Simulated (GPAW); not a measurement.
# Near-edge structure at the O K edge of Sr2MoO4 (I4/mmm), part 2 of 3

What does one-electron theory with a core hole give for the O K edge of Sr2MoO4 (I4/mmm)?

GPAW 26.7.0; X-ray absorption from dipole matrix elements to empty bands, plane-wave PAW LDA.

So far. Step 2 (Ground state of the crystal): The mesh shows no gap, so the system is treated as a metal and the core electron is put at the Fermi level (neutral cell).

## 4. Spectrum with XCH, O atom 4

The holes are 7.0 Å apart. In GPAW the data set carries the hole's charge, so charge=0 means a charged cell and charge=-1 a neutral one. The excited electron is kept in the cell, where it fills the lowest empty states and screens the hole. After the field has converged, empty bands are computed with the density fixed and the dipole matrix elements are summed.

The absorber has 1 Mo at 2.12 Å (terminal, site symmetry 4mm).

xas.py

```python
import numpy as np
from ase import Atoms
from ase.parallel import parprint, paropen
from gpaw import GPAW, PW, FermiDirac, Mixer, MixerDif, setup_paths
from gpaw.test import gen
setup_paths.insert(0, '.')
gen('O', name='fch1s', xcname='LDA', corehole=(1, 0, 1), write_xml=True)
from gpaw.mpi import world
world.barrier()

atoms = Atoms('Mo4Sr8O16',
    cell=[[1.94678074, -1.94678074, -6.48370306],
     [0, -7.78712297, 0],
     [-7.78712297, 0, 0]],
    scaled_positions=[[0, 0, 0],
     [0, 0.5, 0],
     [0, 0, 0.5],
     [0, 0.5, 0.5],
     [0.70211598, 0.324471, 0.675529],
     [0.70211598, 0.82447101, 0.675529],
     [0.70211598, 0.324471, 0.17552899],
     [0.70211598, 0.82447101, 0.17552899],
     [0.29788402, 0.17552899, 0.82447101],
     [0.29788402, 0.67552899, 0.82447101],
     [0.29788402, 0.17552899, 0.324471],
     [0.29788402, 0.67552899, 0.324471],
     [0.67364304, 0.08158924, 0.91841076],
     [0.67364304, 0.58158924, 0.91841076],
     [0.67364304, 0.08158924, 0.41841076],
     [0.67364304, 0.58158924, 0.41841076],
     [0.32635696, 0.41841076, 0.58158924],
     [0.32635696, 0.91841076, 0.58158924],
     [0.32635696, 0.41841076, 0.08158924],
     [0.32635696, 0.91841076, 0.08158924],
     [0, 0, 0.75],
     [0, 0.5, 0.75],
     [0, 0, 0.25],
     [0, 0.5, 0.25],
     [0, 0.75, 0],
     [0, 0.25, 0],
     [0, 0.75, 0.5],
     [0, 0.25, 0.5]],
    pbc=True)
atoms.calc = calc = GPAW(legacy_gpaw=True, mode=PW(500), xc='LDA', setups={12: 'fch1s'},
    kpts={'size': (3, 2, 2), 'gamma': True}, occupations=FermiDirac(0.1),
    charge=-1, mixer=Mixer(0.1, 5, 50), maxiter=150,
    convergence={'density': 0.0001}, txt='scf.txt')
energy = atoms.get_potential_energy() + calc.get_reference_energy()
ef = calc.get_fermi_level()
out = dict(energy=energy, fermi=ef, forces=atoms.get_forces().tolist())
parprint(f'all-electron energy {energy:.4f} eV, Fermi level {ef:.4f} eV')
ev = np.array([[calc.get_eigenvalues(k, s) for k in range(len(calc.get_ibz_k_points()))] for s in range(calc.get_number_of_spins())])
out['homo'], out['lumo'], out['counts'] = ev[ev < ef].max(), ev[ev > ef].min(), sorted(set((ev < ef).sum((0, 2)).tolist()))
out['filled'] = (ev[:, 0] < ef).sum(1).tolist()

from ase.units import Ha
from gpaw.xas import dipole_matrix_elements
nb = int(calc.get_number_of_electrons() / 2) + 256
top, nb = nb, nb + 8 + nb // 12
nscf = calc.fixed_density(kpts={'size': (3, 3, 3), 'gamma': True}, nbands=nb,
    convergence={'bands': top, 'eigenstates': 1e-5}, maxiter=60, txt='nscf.txt')
cell = atoms.cell.array
ops = [cell.T @ U.T @ np.linalg.inv(cell.T) for U in nscf.wfs.kd.symmetry.op_scc]
E = np.arange(-6, 34, 0.1)
fwhm = np.interp(E, [4, 25], [0.9, 3.5])
Y, X, zero, highest = 0, 0, 1e9, 1e9
for spin in range(nscf.get_number_of_spins()):
    wfs = nscf.wfs
    A = dipole_matrix_elements(wfs.setups[12])
    eps = np.zeros((wfs.kd.nibzkpts, nb))
    d = np.zeros((3, A.shape[1], wfs.kd.nibzkpts, nb), complex)
    for kpt in wfs.kpt_u:
        if kpt.s == spin and 12 in kpt.P_ani:
            eps[kpt.k] = kpt.eps_n * Ha
            d[:, :, kpt.k] = (kpt.weight * wfs.nspins / 2) ** 0.5 * np.inner(A, kpt.P_ani[12])
    world.sum(eps)
    world.sum(d)
    T = np.einsum('amkn,bmkn->abkn', d, d.conj()).real
    T = sum(np.einsum('ai,ijkn,bj->abkn', R, T, R) for R in ops) / len(ops)
    empty = eps > ef
    zero, highest = min(zero, eps[empty].min()), min(highest, eps[:, top - 1].min())
    lines = [(eps, T, empty)] if spin == 0 else lines + [(eps, T, empty)]
for eps, T, empty in lines:
    f = np.einsum('aakn->akn', T).reshape(3, -1)
    x = eps.ravel() - zero
    w = np.interp(x, E, fwhm) / 2.35482
    g = np.exp(-0.5 * ((E[:, None] - x) / w) ** 2) / (w * (2 * np.pi) ** 0.5)
    Y = Y + (f * empty.ravel()) @ g.T
    X = X + (f * ~empty.ravel()) @ g.T
out.update(E=E.round(2).tolist(), xas=Y.tolist(), xes=X.tolist(), zero=zero, valid=highest - zero, nk=len(eps), nb=nb)
for i in range(0, len(E), 10):
    parprint(f'{E[i]:7.2f}', *(f'{v:10.3e}' for v in Y[:, i]))
import json
with paropen('out.json', 'w') as f:
    json.dump(out, f)
```

On the command line:

```console
OMP_NUM_THREADS=1 mpirun -n 4 gpaw python xas.py
```

Numbers of over 12 decimals in the logs are rounded to 6 here.

The log of the run:

```text
Input parameters:
  charge: -1
  convergence: {density: 0.0001}
  kpts: {gamma: True,
         size: (3, 2, 2)}
  maxiter: 150
  mixer: {backend: pulay,
          beta: 0.1,
          method: separate,
          nmaxold: 5,
          weight: 50}
  mode: {ecut: 500.0,
         name: pw}
  occupations: {fixmagmom: False,
                name: fermi-dirac,
                width: 0.1}
  setups: {12: fch1s}

Initialize ...

[... PAW data sets ...]

Reference energy: -1163148.995027  # eV

Spin-paired calculation

[... convergence settings ...]
Symmetries present (total): 2
  [... symmetry matrices ...]

12 k-points: 3 x 2 x 2 Monkhorst-Pack grid + [0.000000,1/4,1/4]
6 k-points in the irreducible part of the Brillouin zone
       k-points in crystal coordinates                weights
   0:     0.00000000    0.00000000    0.00000000          1/12
   1:     0.00000000    0.50000000    0.00000000          2/12
   2:     0.00000000    0.50000000    0.50000000          1/12
   3:     0.33333333    0.00000000    0.00000000          2/12
   4:     0.33333333    0.50000000    0.00000000          4/12
   5:     0.33333333    0.50000000    0.50000000          2/12

Wave functions: Plane wave expansion
  Cutoff energy: 500.000 eV
  Number of coefficients (min, max): 9964, 10029
  Pulay-stress correction: 0.000000 eV/Ang^3 (de/decut=0.000000)
  Using FFTW library
  Wavefunction extrapolation:
    Improved wavefunction reuse through dual PAW basis

Occupation numbers: Fermi-Dirac:
  width: 0.1000  # eV

Eigensolver
   Davidson(niter=2)

Densities:
  Coarse grid: 40*42*42 grid
  Fine grid: 80*84*84 grid
  Total Charge: 0.000000

Density mixing:
  Method: separate
  Backend: pulay
  Linear mixing parameter: 0.1
  old densities: 5
  Width of damping distribution: 1.1
  Damping of long wavelength oscillations: 50

[... Hamiltonian set-up ...]
Number of atoms: 28
Number of atomic orbitals: 156
Number of bands in calculation: 144
Number of valence electrons: 233
Bands to converge: occupied

... initialized

Initializing position-dependent things.

Density initialized from atomic densities
Creating initial wave functions:
  144 bands from LCAO basis set

            O   Mo   O    Mo
               O         O
         O    Mo   O    Mo
           SrO      SrO

              O         O
        Sr        Sr
           OO       OO
              Sr        Sr
        O         O
            Sr       Sr

Atomic positions and initial magnetic moments

Positions:
   0 Mo     0.000000    0.000000    0.000000    ( 0.0000,  0.0000,  0.0000)
   1 Mo     0.000000   -3.893561    0.000000    ( 0.0000,  0.0000,  0.0000)
   2 Mo    -3.893561    0.000000    0.000000    ( 0.0000,  0.0000,  0.0000)
   3 Mo    -3.893561   -3.893561    0.000000    ( 0.0000,  0.0000,  0.0000)
   4 Sr    -3.893562   -3.893561   -4.552312    ( 0.0000,  0.0000,  0.0000)
   5 Sr    -3.893562   -7.787123   -4.552312    ( 0.0000,  0.0000,  0.0000)
   6 Sr     0.000000   -3.893561   -4.552312    ( 0.0000,  0.0000,  0.0000)
[...]
25 O      0.000000   -1.946781    0.000000    ( 0.0000,  0.0000,  0.0000)
  26 O     -3.893561   -5.840342    0.000000    ( 0.0000,  0.0000,  0.0000)
  27 O     -3.893561   -1.946781    0.000000    ( 0.0000,  0.0000,  0.0000)

Unit cell:
           periodic     x           y           z      points  spacing
  1. axis:    yes    1.946781   -1.946781   -6.483703    40     0.1621
  2. axis:    yes    0.000000   -7.787123    0.000000    42     0.1776
  3. axis:    yes   -7.787123    0.000000    0.000000    42     0.1776

  Lengths:   7.044027   7.787123   7.787123
  Angles:   90.000000 106.043869  73.956131

Effective grid spacing dv^(1/3) = 0.1773

iter:   1  -286.534264
iter:   2  -260.727370   -0.42  -0.96
iter:   3  -251.605770   -0.78  -1.14
iter:   4  -246.020955   -0.86  -1.25
iter:   5  -245.519520   -1.48  -1.41
iter:   6  -245.150691   -1.97  -1.48
iter:   7  -244.828868   -2.14  -1.60
iter:   8  -244.902436   -2.06  -1.95
iter:   9  -244.558015   -2.79  -2.03
iter:  10  -244.521618   -3.51  -2.30
iter:  11  -244.503099c  -3.86  -2.57
iter:  12  -244.495453c  -3.83  -2.62
iter:  13  -244.495108c  -4.95  -2.90
iter:  14  -244.494716c  -4.82  -3.05
iter:  15  -244.494818c  -6.03  -3.28
iter:  16  -244.494998c  -6.13  -3.38
iter:  17  -244.494912c  -6.33  -3.49
iter:  18  -244.495107c  -5.91  -3.62
iter:  19  -244.494616c  -6.53  -3.84
iter:  20  -244.494821c  -7.22  -3.93
iter:  21  -244.494750c  -7.14  -4.24c
iter:  22  -244.494757c  -7.78c -4.51c

Converged after 22 iterations.

Dipole moment: (-0.153963, 0.153964, -0.098372) |e|*Ang

Energy contributions relative to reference atoms: (reference = -1163148.995027)

Kinetic:        +85.912307
Potential:      -98.573759
External:        +0.000000
XC:            -227.486782
Entropy (-ST):   -0.434396
Local:           -4.129326
SIC:             +0.000000
--------------------------
Free energy:   -244.711955
Extrapolated:  -244.494757

Showing only first 2 kpts
 Kpt  Band  Eigenvalues  Occupancy
  0   114      7.90072    1.99990
  0   115      8.31764    1.99379
  0   116      8.32391    1.99339
  0   117      9.64542    0.00110

  1   114      8.54168    1.94313
  1   115      8.58060    1.91718
  1   116      8.74805    1.62533
[...]
Fermi level: 8.89480

No gap
No difference between direct/indirect transitions

Forces in eV/Ang:
  0 Mo   -0.05553    0.05553   -2.73737
  1 Mo   -0.05862   -0.06726    0.02044
  2 Mo    0.06726    0.05862    0.02044
  3 Mo    0.05940   -0.05940    0.04553
  4 Sr    0.56158   -0.56158   -0.35167
  5 Sr    0.56103    0.56252   -0.36517
  6 Sr   -0.56252   -0.56103   -0.36517
[...]
25 O     0.05812   -0.06031    0.29688
 26 O    -0.00726   -0.02373    0.03148
 27 O    -0.05885    0.02378   -0.00137
Scalar-relativistic atomic LDA calculation for O (Oxygen, Z=8)
Core hole in 1s state (1s occupation: 1.0)
300 radial gridpoints.
|------------------------------------------------|
|------------------------------------------------|
[... the atom generator's iteration count ...]

Energy contributions:
-------------------------
Kinetic:      +54.046737
XC:            -5.876031
Potential:   -102.458324
-------------------------
Total:        -54.287618

state      eigenvalue         ekin         rmax
-----------------------------------------------
1s^1.0 :   -21.731873    30.611423        0.127
2s^2.0 :    -1.594915     4.066245        0.801
2p^4.0 :    -1.067100     3.825706        0.682
-----------------------------------------------
(units: Bohr and Hartree)

Generating PAW setup
Kinetic energy of the core from tauc = 30.636371
Cutoffs:
rc(s)=1.300
rc(p)=1.130
rc(d)=1.170
rc(vbar)=1.300
rc(comp)=1.260
rc(nct)=1.300

Kinetic energy of the core states: 30.611423
Charge: 1.0
Core electrons: 1.0
Valence electrons: 6.0
Pseudo-core charge: 0.000198
Shape function alpha=6.299
Pseudo-electron charge 5.280306
state    eigenvalue         norm
--------------------------------
2s(2) :    -1.594915     1.065643
*s    :    -0.594915
2p(4) :    -1.067100     0.787205
*p    :    -0.067100
*d    :     0.000000
--------------------------------

Diagonalizing with gridspacing h=0.050

state   all-electron     PAW
-------------------------------
2s:      -1.594915    -1.596334
2p:      -1.067100    -1.073375
*d:                   -0.060686
*f:                   -0.013559
-------------------------------
all-electron energy -1163393.4898 eV, Fermi level 8.8948 eV
[...]
31.00  6.445e-05  6.445e-05  6.114e-05
  32.00  5.537e-05  5.537e-05  5.264e-05
  33.00  4.586e-05  4.586e-05  5.079e-05
```

Wall time 9.7 min (4 MPI ranks of Arm Neoverse V2, shared host); peak memory 0.73 GiB; 39 min of CPU time.

The O K spectrum, O atom 4, excited-electron core hole (neutral cell) (energy from the lowest empty level; intensity scaled to a mean of 1 over the first 20 eV; polarised curves are means over the symmetry-equivalent atoms):

```csv
E (eV),isotropic,ε ⊥ c,ε ∥ c
-2.0,0.00,0.00,0.00
-0.5,0.02,0.02,0.02
1.0,0.35,0.44,0.17
2.5,3.11,2.55,4.24
4.0,1.40,1.38,1.44
5.5,1.45,1.55,1.25
7.0,0.78,0.61,1.12
8.5,0.64,0.60,0.71
10.0,0.70,0.62,0.87
11.5,1.04,0.82,1.47
13.0,0.70,0.57,0.96
14.5,0.52,0.46,0.62
16.0,0.76,0.96,0.34
17.5,1.09,1.43,0.40
19.0,0.88,1.03,0.58
20.5,0.70,0.71,0.67
22.0,0.65,0.65,0.66
23.5,0.60,0.58,0.66
25.0,0.64,0.59,0.74
26.5,0.84,0.74,1.02
28.0,1.06,0.93,1.32
29.5,1.13,1.06,1.26
31.0,0.98,1.00,0.94
```

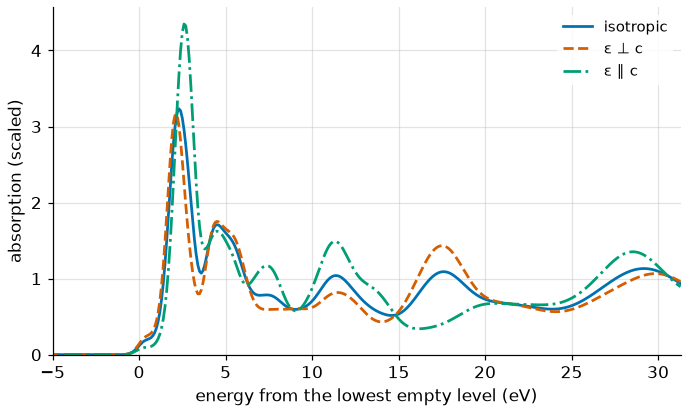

The O K edge, O atom 4, excited-electron core hole (neutral cell): main maxima at 2.3, 4.5 and 17.6 eV.

Main maxima below 24 eV (height): 2.3 eV (3.23), 4.5 eV (1.71), 11.4 eV (1.04) and 17.6 eV (1.09). A K edge sees empty p states; the first features are O p mixed into the empty d states of the Mo neighbours, and the broad ones above probably into the cations' higher empty bands.

The total-energy difference is 534.15 eV. One term is added: -8.83 eV, since the hole is spin-paired here and a spin-polarised one costs that much less in the free atom (computed apart). The photon energy is then 525.32 eV. The functional leaves an error in such absolute values: in the free atom LDA prices this hole 4.1 eV below PBE (computed apart), and PBE is itself good to a few eV.

## 5. Spectrum with XCH, O atom 6

The holes are 7.0 Å apart. The excited electron is kept in the cell, where it fills the lowest empty states and screens the hole. After the field has converged, empty bands are computed with the density fixed and the dipole matrix elements are summed.

The absorber has 2 Mo at 1.95 Å (linear, site symmetry mmm).

Edit xas.py of step 4 so:

```diff
@@ -43,3 +43,3 @@
     pbc=True)
-atoms.calc = calc = GPAW(legacy_gpaw=True, mode=PW(500), xc='LDA', setups={12: 'fch1s'},
+atoms.calc = calc = GPAW(legacy_gpaw=True, mode=PW(500), xc='LDA', setups={20: 'fch1s'},
     kpts={'size': (3, 2, 2), 'gamma': True}, occupations=FermiDirac(0.1),
@@ -68,3 +68,3 @@
     wfs = nscf.wfs
-    A = dipole_matrix_elements(wfs.setups[12])
+    A = dipole_matrix_elements(wfs.setups[20])
     eps = np.zeros((wfs.kd.nibzkpts, nb))
@@ -72,5 +72,5 @@
     for kpt in wfs.kpt_u:
-        if kpt.s == spin and 12 in kpt.P_ani:
+        if kpt.s == spin and 20 in kpt.P_ani:
             eps[kpt.k] = kpt.eps_n * Ha
-            d[:, :, kpt.k] = (kpt.weight * wfs.nspins / 2) ** 0.5 * np.inner(A, kpt.P_ani[12])
+            d[:, :, kpt.k] = (kpt.weight * wfs.nspins / 2) ** 0.5 * np.inner(A, kpt.P_ani[20])
     world.sum(eps)
```

The log of the run:

```text
Input parameters:
  charge: -1
  convergence: {density: 0.0001}
  kpts: {gamma: True,
         size: (3, 2, 2)}
  maxiter: 150
  mixer: {backend: pulay,
          beta: 0.1,
          method: separate,
          nmaxold: 5,
          weight: 50}
  mode: {ecut: 500.0,
         name: pw}
  occupations: {fixmagmom: False,
                name: fermi-dirac,
                width: 0.1}
  setups: {20: fch1s}

Initialize ...

[...]
*p    :    -0.067100
*d    :     0.000000
--------------------------------

Diagonalizing with gridspacing h=0.050

state   all-electron     PAW
-------------------------------
2s:      -1.594915    -1.596334
2p:      -1.067100    -1.073375
*d:                   -0.060686
*f:                   -0.013559
-------------------------------
all-electron energy -1163392.5214 eV, Fermi level 8.7247 eV
[...]
32.00  9.667e-05  6.509e-05  7.036e-05
  33.00  1.165e-04  7.549e-05  6.725e-05
[key lines of the parts left out:]
Converged after 23 iterations.
Dipole moment: (-0.157179, 0.000001, -0.000000) |e|*Ang
Free energy:   -243.729604
Fermi level: 8.72471
```

Run time: 13 min. Hardware: 4 MPI ranks; peak memory 1.1 GiB; 53 min of CPU time.

The O K spectrum, O atom 6, excited-electron core hole (neutral cell) (energy from the lowest empty level; intensity scaled to a mean of 1 over the first 20 eV; polarised curves are means over the symmetry-equivalent atoms):

```csv
E (eV),isotropic,ε ⊥ c,ε ∥ c
-2.0,0.00,0.00,0.00
-0.5,0.20,0.21,0.17
1.0,1.17,0.79,1.94
2.5,0.48,0.52,0.40
4.0,1.49,1.66,1.15
5.5,2.16,2.54,1.41
7.0,0.96,1.06,0.75
8.5,0.69,0.55,0.99
10.0,0.81,0.79,0.86
11.5,1.44,1.71,0.89
13.0,1.02,1.24,0.60
14.5,0.48,0.46,0.51
16.0,0.43,0.42,0.46
17.5,0.65,0.66,0.65
19.0,0.85,0.77,1.01
20.5,0.74,0.59,1.06
22.0,0.56,0.42,0.86
23.5,0.49,0.36,0.75
25.0,0.53,0.42,0.74
26.5,0.62,0.55,0.75
28.0,0.70,0.67,0.77
29.5,0.81,0.76,0.90
31.0,1.03,1.00,1.07
```

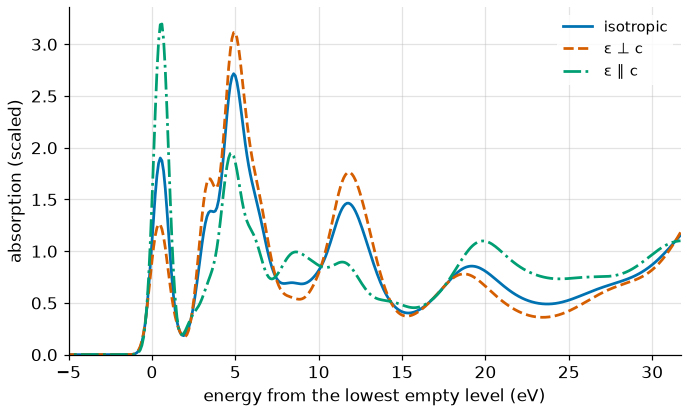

The O K edge, O atom 6, excited-electron core hole (neutral cell): main maxima at 0.5, 4.9 and 11.8 eV.

Main maxima below 24 eV (height): 0.5 eV (1.90), 4.9 eV (2.72), 11.8 eV (1.46) and 19.2 eV (0.86). 

The total-energy difference is 535.12 eV. With the free-atom term of -8.83 eV for this edge, the photon energy is 526.29 eV.

(Part 2 of 3 ends here.)

[Banner, clock and machine lines of the logs are left out without a mark of their own.]

[Logs are printed without paths, hosts, clocks, repeated set-up lines and the standing remarks that a program may print on its own settings, such as how far it seeks lower states.]

[Hosts, paths, dates, database ids (printed as entryN), source tags and the programs' standing remarks are cut or masked in the printed files.]

[Lists of maxima count a maximum above −3 eV only where it reaches 4 % of the highest in the window and stands out from its surroundings by 2 % of it (1.5 % where it reaches 55 %); shoulders and weaker maxima are passed over, and of the rest the first, up to two pre-edge ones and the few strongest are named.]
